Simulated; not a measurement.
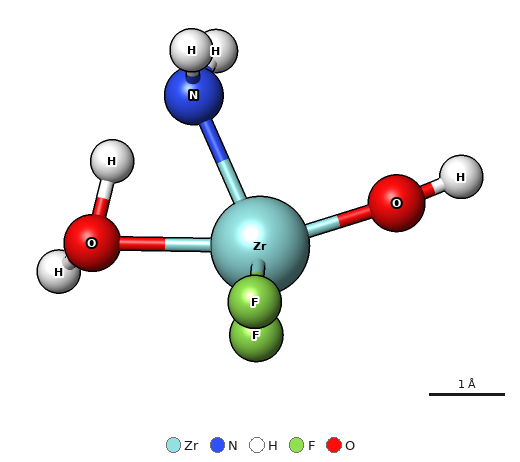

**Figure 1.** The input geometry (ball-and-stick view, seen on its broad side). Sticks mark near contacts. Bond lengths as drawn: F–Zr 1.92 to 1.93 Å, H–N 1.03 Å, H–O 0.97 to 1.14 Å, N–Zr 2.22 Å and O–Zr 1.93 to 2.27 Å.

**Molecular dynamics of ZrNH5O2F2 (part 1 of 4)**

ZrNH5O2F2, computed with RKS PBE-D4/def2-SVP.

It belongs to a series of runs on one base structure; here: dynamics from the highest image of the converged band.

Input:
```yaml
crystal:
  periodic: [false, false, false]
  atoms:
    - { symbol: Zr, position_ang: [0.151635, -0.22372, 0.00346] }
    - { symbol: "N", position_ang: [0.046192, -0.142079, 2.21696] }
    - { symbol: H, position_ang: [-0.879889, -0.129913, 2.664542] }
    - { symbol: H, position_ang: [0.617326, 0.554553, 2.715343] }
    - { symbol: F, position_ang: [1.798391, 0.418712, -0.750889] }
    - { symbol: O, position_ang: [-1.066662, 1.238884, -0.310651] }
    - { symbol: H, position_ang: [-1.788882, 1.877252, -0.376173] }
    - { symbol: F, position_ang: [-0.8149, -1.607286, -0.939685] }
    - { symbol: O, position_ang: [1.139756, -1.960461, 1.076337] }
    - { symbol: H, position_ang: [0.827314, -2.879093, 0.991628] }
    - { symbol: H, position_ang: [0.680118, -1.382448, 1.939028] }
basis:
  gaussian: { orbitals: def2-SVP }
hamiltonian:
  xc: pbe
  dispersion: d4
md:
  timestep: 0.5
  n_steps: 200
  ensemble: nve
  temperature: 300.0
  initial_velocities: maxwell_boltzmann
  seed: 8697
```

Command:
```bash
dft run input.yaml --threads 4 --pin off --max-ram 5120MiB --backend cpu --events-out ev --progress --plain --runs-dir out
```

The program's output:
```
Engine: dft, aarch64-unknown-linux-gnu
Functional definition: PBE
  parameter kappa = 0.804
  parameter beta = 0.06672455060314922
  exchange = pbe_x(kappa = kappa, mu = beta*pi^2/3)
  correlation = pbe_c(beta = beta)
1322 factors; their error is unknown
mean field evaluation 1: about -12348.6126 eV, gradient 1.1e2 eV
mean field evaluation 2: about -12184.0213 eV, gradient 2.9e2 eV
mean field evaluation 4: about -12366.7473 eV, gradient 2.9e1 eV
mean field evaluation 8: about -12368.3423 eV, gradient 3.2e-1 eV
mean field evaluation 16: about -12368.2926 eV, gradient 2.5e-3 eV
mean field -12368.29257430 eV, -454.5263685755 hartree, gradient 5.3e-5 eV, S^2 0.000000; 0 other end points of the search recorded, 0 dependent functions left out
the calculation of the forces begins
reference -12368.29266237 eV, -454.5263718124 hartree; 29, 29 occupied and 97, 97 virtual orbitals, 1322 factors
md step     0: t =     0.00 fs  T =   300.0 K  F+E_penalty+E_count = -12368.51108622 eV  E_kin = 0.349002 eV  conserved = -12368.16208422 eV  (31 SCF iters)
these checks for a lower state are left out or cut short: starts, cluster_reference, orbital_swaps, neighbouring_geometries, increment
1322 factors; their error is unknown
mean field -12368.28643744 eV, -454.5261430501 hartree, gradient 1.4e-5 eV, S^2 0.000000; 0 other end points of the search recorded, 0 dependent functions left out
the calculation of the forces begins
reference -12368.28652550 eV, -454.5261462865 hartree; 29, 29 occupied and 97, 97 virtual orbitals, 1322 factors
md step     1: t =     0.50 fs  T =   294.9 K  F+E_penalty+E_count = -12368.50505033 eV  E_kin = 0.343114 eV  conserved = -12368.16193634 eV  (32 SCF iters, 3 dispersion substeps)
[... from here on the SCF iterations and repeated set-up lines of each step are left out, up to the last step ...]
md step     2: t =     1.00 fs  T =   281.9 K  F+E_penalty+E_count = -12368.48941017 eV  E_kin = 0.327933 eV  conserved = -12368.16147713 eV  (32 SCF iters, 3 dispersion substeps)
md step     3: t =     1.50 fs  T =   266.8 K  F+E_penalty+E_count = -12368.47135686 eV  E_kin = 0.310422 eV  conserved = -12368.16093495 eV  (32 SCF iters, 3 dispersion substeps)
md step     4: t =     2.00 fs  T =   256.7 K  F+E_penalty+E_count = -12368.45924223 eV  E_kin = 0.298616 eV  conserved = -12368.16062593 eV  (32 SCF iters, 3 dispersion substeps)
md step     5: t =     2.50 fs  T =   255.4 K  F+E_penalty+E_count = -12368.45781095 eV  E_kin = 0.297082 eV  conserved = -12368.16072943 eV  (32 SCF iters, 3 dispersion substeps)
md step     6: t =     3.00 fs  T =   261.6 K  F+E_penalty+E_count = -12368.46552285 eV  E_kin = 0.304376 eV  conserved = -12368.16114722 eV  (31 SCF iters, 3 dispersion substeps)
md step     7: t =     3.50 fs  T =   270.2 K  F+E_penalty+E_count = -12368.47598132 eV  E_kin = 0.314382 eV  conserved = -12368.16159952 eV  (32 SCF iters, 3 dispersion substeps)
md step     8: t =     4.00 fs  T =   275.3 K  F+E_penalty+E_count = -12368.48211201 eV  E_kin = 0.320267 eV  conserved = -12368.16184504 eV  (32 SCF iters, 3 dispersion substeps)
md step     9: t =     4.50 fs  T =   273.4 K  F+E_penalty+E_count = -12368.47990386 eV  E_kin = 0.318096 eV  conserved = -12368.16180753 eV  (32 SCF iters, 3 dispersion substeps)
md step    10: t =     5.00 fs  T =   264.9 K  F+E_penalty+E_count = -12368.46973914 eV  E_kin = 0.308187 eV  conserved = -12368.16155211 eV  (32 SCF iters, 3 dispersion substeps)
md step    11: t =     5.50 fs  T =   253.0 K  F+E_penalty+E_count = -12368.45550211 eV  E_kin = 0.294297 eV  conserved = -12368.16120483 eV  (31 SCF iters, 3 dispersion substeps)
md step    12: t =     6.00 fs  T =   242.2 K  F+E_penalty+E_count = -12368.44262012 eV  E_kin = 0.281724 eV  conserved = -12368.16089622 eV  (33 SCF iters, 3 dispersion substeps)
md step    13: t =     6.50 fs  T =   236.6 K  F+E_penalty+E_count = -12368.43594792 eV  E_kin = 0.275210 eV  conserved = -12368.16073831 eV  (33 SCF iters, 3 dispersion substeps)
md step    14: t =     7.00 fs  T =   238.2 K  F+E_penalty+E_count = -12368.43794871 eV  E_kin = 0.277143 eV  conserved = -12368.16080563 eV  (31 SCF iters, 3 dispersion substeps)
md step    15: t =     7.50 fs  T =   246.2 K  F+E_penalty+E_count = -12368.44754047 eV  E_kin = 0.286440 eV  conserved = -12368.16110023 eV  (32 SCF iters, 3 dispersion substeps)
md step    16: t =     8.00 fs  T =   256.7 K  F+E_penalty+E_count = -12368.46013189 eV  E_kin = 0.298610 eV  conserved = -12368.16152219 eV  (32 SCF iters, 3 dispersion substeps)
md step    17: t =     8.50 fs  T =   264.2 K  F+E_penalty+E_count = -12368.46925752 eV  E_kin = 0.307377 eV  conserved = -12368.16188018 eV  (32 SCF iters, 3 dispersion substeps)
md step    18: t =     9.00 fs  T =   264.4 K  F+E_penalty+E_count = -12368.46956011 eV  E_kin = 0.307588 eV  conserved = -12368.16197194 eV  (32 SCF iters, 3 dispersion substeps)
md step    19: t =     9.50 fs  T =   256.3 K  F+E_penalty+E_count = -12368.45983355 eV  E_kin = 0.298119 eV  conserved = -12368.16171489 eV  (33 SCF iters, 3 dispersion substeps)
md step    20: t =    10.00 fs  T =   243.2 K  F+E_penalty+E_count = -12368.44415932 eV  E_kin = 0.282917 eV  conserved = -12368.16124256 eV  (32 SCF iters, 3 dispersion substeps)
md step    21: t =    10.50 fs  T =   231.2 K  F+E_penalty+E_count = -12368.42979197 eV  E_kin = 0.268940 eV  conserved = -12368.16085173 eV  (32 SCF iters, 3 dispersion substeps)
md step    22: t =    11.00 fs  T =   225.1 K  F+E_penalty+E_count = -12368.42269445 eV  E_kin = 0.261908 eV  conserved = -12368.16078638 eV  (33 SCF iters, 3 dispersion substeps)
md step    23: t =    11.50 fs  T =   226.0 K  F+E_penalty+E_count = -12368.42390490 eV  E_kin = 0.262861 eV  conserved = -12368.16104419 eV  (33 SCF iters, 3 dispersion substeps)
md step    24: t =    12.00 fs  T =   230.5 K  F+E_penalty+E_count = -12368.42952268 eV  E_kin = 0.268117 eV  conserved = -12368.16140527 eV  (32 SCF iters, 3 dispersion substeps)
md step    25: t =    12.50 fs  T =   234.1 K  F+E_penalty+E_count = -12368.43393282 eV  E_kin = 0.272297 eV  conserved = -12368.16163606 eV  (33 SCF iters, 3 dispersion substeps)
md step    26: t =    13.00 fs  T =   233.6 K  F+E_penalty+E_count = -12368.43336889 eV  E_kin = 0.271726 eV  conserved = -12368.16164303 eV  (33 SCF iters, 3 dispersion substeps)
md step    27: t =    13.50 fs  T =   228.6 K  F+E_penalty+E_count = -12368.42747382 eV  E_kin = 0.265997 eV  conserved = -12368.16147634 eV  (33 SCF iters, 3 dispersion substeps)
md step    28: t =    14.00 fs  T =   221.3 K  F+E_penalty+E_count = -12368.41866791 eV  E_kin = 0.257421 eV  conserved = -12368.16124688 eV  (32 SCF iters, 3 dispersion substeps)
md step    29: t =    14.50 fs  T =   214.4 K  F+E_penalty+E_count = -12368.41048158 eV  E_kin = 0.249428 eV  conserved = -12368.16105386 eV  (32 SCF iters, 3 dispersion substeps)
md step    30: t =    15.00 fs  T =   210.6 K  F+E_penalty+E_count = -12368.40596847 eV  E_kin = 0.245011 eV  conserved = -12368.16095766 eV  (32 SCF iters, 3 dispersion substeps)
md step    31: t =    15.50 fs  T =   211.2 K  F+E_penalty+E_count = -12368.40668043 eV  E_kin = 0.245695 eV  conserved = -12368.16098546 eV  (32 SCF iters, 3 dispersion substeps)
md step    32: t =    16.00 fs  T =   215.8 K  F+E_penalty+E_count = -12368.41219521 eV  E_kin = 0.251057 eV  conserved = -12368.16113795 eV  (32 SCF iters, 3 dispersion substeps)
md step    33: t =    16.50 fs  T =   222.4 K  F+E_penalty+E_count = -12368.42012153 eV  E_kin = 0.258740 eV  conserved = -12368.16138136 eV  (32 SCF iters, 3 dispersion substeps)
md step    34: t =    17.00 fs  T =   227.9 K  F+E_penalty+E_count = -12368.42670962 eV  E_kin = 0.265083 eV  conserved = -12368.16162701 eV  (32 SCF iters, 3 dispersion substeps)
md step    35: t =    17.50 fs  T =   229.1 K  F+E_penalty+E_count = -12368.42829655 eV  E_kin = 0.266555 eV  conserved = -12368.16174140 eV  (32 SCF iters, 3 dispersion substeps)
md step    36: t =    18.00 fs  T =   225.0 K  F+E_penalty+E_count = -12368.42333747 eV  E_kin = 0.261715 eV  conserved = -12368.16162268 eV  (32 SCF iters, 3 dispersion substeps)
md step    37: t =    18.50 fs  T =   217.1 K  F+E_penalty+E_count = -12368.41383045 eV  E_kin = 0.252519 eV  conserved = -12368.16131145 eV  (32 SCF iters, 3 dispersion substeps)
md step    38: t =    19.00 fs  T =   209.4 K  F+E_penalty+E_count = -12368.40457256 eV  E_kin = 0.243559 eV  conserved = -12368.16101312 eV  (32 SCF iters, 3 dispersion substeps)
md step    39: t =    19.50 fs  T =   205.5 K  F+E_penalty+E_count = -12368.40005766 eV  E_kin = 0.239109 eV  conserved = -12368.16094835 eV  (32 SCF iters, 3 dispersion substeps)
md step    40: t =    20.00 fs  T =   206.4 K  F+E_penalty+E_count = -12368.40122623 eV  E_kin = 0.240070 eV  conserved = -12368.16115659 eV  (34 SCF iters, 3 dispersion substeps)
md step    41: t =    20.50 fs  T =   209.2 K  F+E_penalty+E_count = -12368.40488865 eV  E_kin = 0.243423 eV  conserved = -12368.16146525 eV  (31 SCF iters, 3 dispersion substeps)
md step    42: t =    21.00 fs  T =   210.3 K  F+E_penalty+E_count = -12368.40625540 eV  E_kin = 0.244601 eV  conserved = -12368.16165432 eV  (32 SCF iters, 3 dispersion substeps)
md step    43: t =    21.50 fs  T =   206.8 K  F+E_penalty+E_count = -12368.40225097 eV  E_kin = 0.240630 eV  conserved = -12368.16162141 eV  (32 SCF iters, 3 dispersion substeps)
md step    44: t =    22.00 fs  T =   199.2 K  F+E_penalty+E_count = -12368.39316557 eV  E_kin = 0.231754 eV  conserved = -12368.16141167 eV  (32 SCF iters, 3 dispersion substeps)
md step    45: t =    22.50 fs  T =   189.9 K  F+E_penalty+E_count = -12368.38207801 eV  E_kin = 0.220930 eV  conserved = -12368.16114758 eV  (33 SCF iters, 3 dispersion substeps)
md step    46: t =    23.00 fs  T =   182.3 K  F+E_penalty+E_count = -12368.37301401 eV  E_kin = 0.212064 eV  conserved = -12368.16094974 eV  (32 SCF iters, 3 dispersion substeps)
md step    47: t =    23.50 fs  T =   178.9 K  F+E_penalty+E_count = -12368.36905215 eV  E_kin = 0.208160 eV  conserved = -12368.16089202 eV  (33 SCF iters, 3 dispersion substeps)
md step    48: t =    24.00 fs  T =   180.6 K  F+E_penalty+E_count = -12368.37112052 eV  E_kin = 0.210130 eV  conserved = -12368.16099003 eV  (33 SCF iters, 3 dispersion substeps)
md step    49: t =    24.50 fs  T =   186.1 K  F+E_penalty+E_count = -12368.37771955 eV  E_kin = 0.216514 eV  conserved = -12368.16120579 eV  (33 SCF iters, 3 dispersion substeps)
md step    50: t =    25.00 fs  T =   192.6 K  F+E_penalty+E_count = -12368.38551589 eV  E_kin = 0.224056 eV  conserved = -12368.16146025 eV  (33 SCF iters, 3 dispersion substeps)
md step    51: t =    25.50 fs  T =   196.8 K  F+E_penalty+E_count = -12368.39061667 eV  E_kin = 0.228968 eV  conserved = -12368.16164839 eV  (33 SCF iters, 3 dispersion substeps)
md step    52: t =    26.00 fs  T =   196.5 K  F+E_penalty+E_count = -12368.39023962 eV  E_kin = 0.228570 eV  conserved = -12368.16166917 eV  (32 SCF iters, 3 dispersion substeps)
md step    53: t =    26.50 fs  T =   191.5 K  F+E_penalty+E_count = -12368.38427105 eV  E_kin = 0.222796 eV  conserved = -12368.16147546 eV  (32 SCF iters, 3 dispersion substeps)
md step    54: t =    27.00 fs  T =   184.6 K  F+E_penalty+E_count = -12368.37588330 eV  E_kin = 0.214743 eV  conserved = -12368.16114003 eV  (32 SCF iters, 3 dispersion substeps)
md step    55: t =    27.50 fs  T =   180.0 K  F+E_penalty+E_count = -12368.37030848 eV  E_kin = 0.209450 eV  conserved = -12368.16085897 eV  (32 SCF iters, 3 dispersion substeps)
md step    56: t =    28.00 fs  T =   181.4 K  F+E_penalty+E_count = -12368.37182776 eV  E_kin = 0.210994 eV  conserved = -12368.16083383 eV  (32 SCF iters, 3 dispersion substeps)
md step    57: t =    28.50 fs  T =   188.8 K  F+E_penalty+E_count = -12368.38078646 eV  E_kin = 0.219687 eV  conserved = -12368.16109944 eV  (31 SCF iters, 3 dispersion substeps)
md step    58: t =    29.00 fs  T =   199.1 K  F+E_penalty+E_count = -12368.39310593 eV  E_kin = 0.231624 eV  conserved = -12368.16148223 eV  (32 SCF iters, 3 dispersion substeps)
md step    59: t =    29.50 fs  T =   207.3 K  F+E_penalty+E_count = -12368.40286940 eV  E_kin = 0.241125 eV  conserved = -12368.16174430 eV  (32 SCF iters, 3 dispersion substeps)
md step    60: t =    30.00 fs  T =   209.9 K  F+E_penalty+E_count = -12368.40592360 eV  E_kin = 0.244169 eV  conserved = -12368.16175420 eV  (33 SCF iters, 3 dispersion substeps)
md step    61: t =    30.50 fs  T =   206.7 K  F+E_penalty+E_count = -12368.40196983 eV  E_kin = 0.240432 eV  conserved = -12368.16153782 eV  (33 SCF iters, 3 dispersion substeps)
md step    62: t =    31.00 fs  T =   200.3 K  F+E_penalty+E_count = -12368.39428616 eV  E_kin = 0.233067 eV  conserved = -12368.16121963 eV  (32 SCF iters, 3 dispersion substeps)
md step    63: t =    31.50 fs  T =   195.1 K  F+E_penalty+E_count = -12368.38786055 eV  E_kin = 0.226919 eV  conserved = -12368.16094120 eV  (32 SCF iters, 3 dispersion substeps)
md step    64: t =    32.00 fs  T =   194.6 K  F+E_penalty+E_count = -12368.38715548 eV  E_kin = 0.226345 eV  conserved = -12368.16081059 eV  (32 SCF iters, 3 dispersion substeps)
md step    65: t =    32.50 fs  T =   200.7 K  F+E_penalty+E_count = -12368.39436355 eV  E_kin = 0.233485 eV  conserved = -12368.16087824 eV  (32 SCF iters, 3 dispersion substeps)
md step    66: t =    33.00 fs  T =   212.7 K  F+E_penalty+E_count = -12368.40857948 eV  E_kin = 0.247451 eV  conserved = -12368.16112870 eV  (32 SCF iters, 3 dispersion substeps)
md step    67: t =    33.50 fs  T =   227.4 K  F+E_penalty+E_count = -12368.42604853 eV  E_kin = 0.264570 eV  conserved = -12368.16147862 eV  (32 SCF iters, 3 dispersion substeps)
md step    68: t =    34.00 fs  T =   240.4 K  F+E_penalty+E_count = -12368.44150733 eV  E_kin = 0.279720 eV  conserved = -12368.16178777 eV  (32 SCF iters, 3 dispersion substeps)
md step    69: t =    34.50 fs  T =   248.0 K  F+E_penalty+E_count = -12368.45040353 eV  E_kin = 0.288506 eV  conserved = -12368.16189757 eV  (32 SCF iters, 3 dispersion substeps)
md step    70: t =    35.00 fs  T =   249.0 K  F+E_penalty+E_count = -12368.45132909 eV  E_kin = 0.289619 eV  conserved = -12368.16170994 eV  (32 SCF iters, 3 dispersion substeps)
md step    71: t =    35.50 fs  T =   246.0 K  F+E_penalty+E_count = -12368.44742214 eV  E_kin = 0.286140 eV  conserved = -12368.16128189 eV  (31 SCF iters, 3 dispersion substeps)
md step    72: t =    36.00 fs  T =   244.6 K  F+E_penalty+E_count = -12368.44536205 eV  E_kin = 0.284511 eV  conserved = -12368.16085089 eV  (32 SCF iters, 3 dispersion substeps)
md step    73: t =    36.50 fs  T =   250.1 K  F+E_penalty+E_count = -12368.45171562 eV  E_kin = 0.291009 eV  conserved = -12368.16070643 eV  (31 SCF iters, 3 dispersion substeps)
md step    74: t =    37.00 fs  T =   264.5 K  F+E_penalty+E_count = -12368.46862230 eV  E_kin = 0.307654 eV  conserved = -12368.16096794 eV  (32 SCF iters, 3 dispersion substeps)
md step    75: t =    37.50 fs  T =   284.2 K  F+E_penalty+E_count = -12368.49204456 eV  E_kin = 0.330564 eV  conserved = -12368.16148087 eV  (32 SCF iters, 3 dispersion substeps)
md step    76: t =    38.00 fs  T =   302.7 K  F+E_penalty+E_count = -12368.51406255 eV  E_kin = 0.352117 eV  conserved = -12368.16194528 eV  (32 SCF iters, 3 dispersion substeps)
md step    77: t =    38.50 fs  T =   314.0 K  F+E_penalty+E_count = -12368.52738720 eV  E_kin = 0.365254 eV  conserved = -12368.16213299 eV  (32 SCF iters, 3 dispersion substeps)
md step    78: t =    39.00 fs  T =   315.4 K  F+E_penalty+E_count = -12368.52891764 eV  E_kin = 0.366922 eV  conserved = -12368.16199545 eV  (32 SCF iters, 3 dispersion substeps)
md step    79: t =    39.50 fs  T =   308.6 K  F+E_penalty+E_count = -12368.52063468 eV  E_kin = 0.359006 eV  conserved = -12368.16162875 eV  (32 SCF iters, 3 dispersion substeps)
md step    80: t =    40.00 fs  T =   298.3 K  F+E_penalty+E_count = -12368.50820032 eV  E_kin = 0.347010 eV  conserved = -12368.16119048 eV  (32 SCF iters, 3 dispersion substeps)
md step    81: t =    40.50 fs  T =   290.3 K  F+E_penalty+E_count = -12368.49851354 eV  E_kin = 0.337684 eV  conserved = -12368.16082987 eV  (31 SCF iters, 3 dispersion substeps)
md step    82: t =    41.00 fs  T =   289.4 K  F+E_penalty+E_count = -12368.49730926 eV  E_kin = 0.336654 eV  conserved = -12368.16065504 eV  (32 SCF iters, 3 dispersion substeps)
md step    83: t =    41.50 fs  T =   298.0 K  F+E_penalty+E_count = -12368.50740090 eV  E_kin = 0.346685 eV  conserved = -12368.16071633 eV  (31 SCF iters, 3 dispersion substeps)
md step    84: t =    42.00 fs  T =   315.4 K  F+E_penalty+E_count = -12368.52787042 eV  E_kin = 0.366875 eV  conserved = -12368.16099541 eV  (31 SCF iters, 3 dispersion substeps)
md step    85: t =    42.50 fs  T =   337.8 K  F+E_penalty+E_count = -12368.55439081 eV  E_kin = 0.392992 eV  conserved = -12368.16139862 eV  (32 SCF iters, 3 dispersion substeps)
md step    86: t =    43.00 fs  T =   360.2 K  F+E_penalty+E_count = -12368.58076261 eV  E_kin = 0.418996 eV  conserved = -12368.16176621 eV  (32 SCF iters, 3 dispersion substeps)
md step    87: t =    43.50 fs  T =   377.8 K  F+E_penalty+E_count = -12368.60143424 eV  E_kin = 0.439509 eV  conserved = -12368.16192502 eV  (32 SCF iters, 3 dispersion substeps)
md step    88: t =    44.00 fs  T =   388.8 K  F+E_penalty+E_count = -12368.61413300 eV  E_kin = 0.452346 eV  conserved = -12368.16178707 eV  (31 SCF iters, 3 dispersion substeps)
md step    89: t =    44.50 fs  T =   395.1 K  F+E_penalty+E_count = -12368.62111186 eV  E_kin = 0.459677 eV  conserved = -12368.16143534 eV  (30 SCF iters, 3 dispersion substeps)
md step    90: t =    45.00 fs  T =   401.2 K  F+E_penalty+E_count = -12368.62780462 eV  E_kin = 0.466708 eV  conserved = -12368.16109653 eV  (30 SCF iters, 3 dispersion substeps)
md step    91: t =    45.50 fs  T =   411.3 K  F+E_penalty+E_count = -12368.63940525 eV  E_kin = 0.478430 eV  conserved = -12368.16097514 eV  (31 SCF iters, 3 dispersion substeps)
md step    92: t =    46.00 fs  T =   427.0 K  F+E_penalty+E_count = -12368.65781199 eV  E_kin = 0.496712 eV  conserved = -12368.16109998 eV  (31 SCF iters, 3 dispersion substeps)
md step    93: t =    46.50 fs  T =   446.8 K  F+E_penalty+E_count = -12368.68114093 eV  E_kin = 0.519797 eV  conserved = -12368.16134407 eV  (31 SCF iters, 3 dispersion substeps)
md step    94: t =    47.00 fs  T =   467.6 K  F+E_penalty+E_count = -12368.70558290 eV  E_kin = 0.544020 eV  conserved = -12368.16156271 eV  (31 SCF iters, 3 dispersion substeps)
md step    95: t =    47.50 fs  T =   486.5 K  F+E_penalty+E_count = -12368.72764095 eV  E_kin = 0.565958 eV  conserved = -12368.16168345 eV  (31 SCF iters, 3 dispersion substeps)
md step    96: t =    48.00 fs  T =   501.7 K  F+E_penalty+E_count = -12368.74536012 eV  E_kin = 0.583663 eV  conserved = -12368.16169743 eV  (31 SCF iters, 3 dispersion substeps)
md step    97: t =    48.50 fs  T =   513.1 K  F+E_penalty+E_count = -12368.75854693 eV  E_kin = 0.596924 eV  conserved = -12368.16162281 eV  (31 SCF iters, 3 dispersion substeps)
md step    98: t =    49.00 fs  T =   521.8 K  F+E_penalty+E_count = -12368.76847060 eV  E_kin = 0.606977 eV  conserved = -12368.16149406 eV  (32 SCF iters, 3 dispersion substeps)
md step    99: t =    49.50 fs  T =   529.4 K  F+E_penalty+E_count = -12368.77726198 eV  E_kin = 0.615899 eV  conserved = -12368.16136298 eV  (30 SCF iters, 3 dispersion substeps)
```

Timing: the PBE-D4/def2-SVP dynamics run behind this (11 atoms in its input) took 5.4 min of wall time on 4 threads of Arm Neoverse V1, with a peak memory of 0.19 GiB. The host was shared, and the program was a development build.
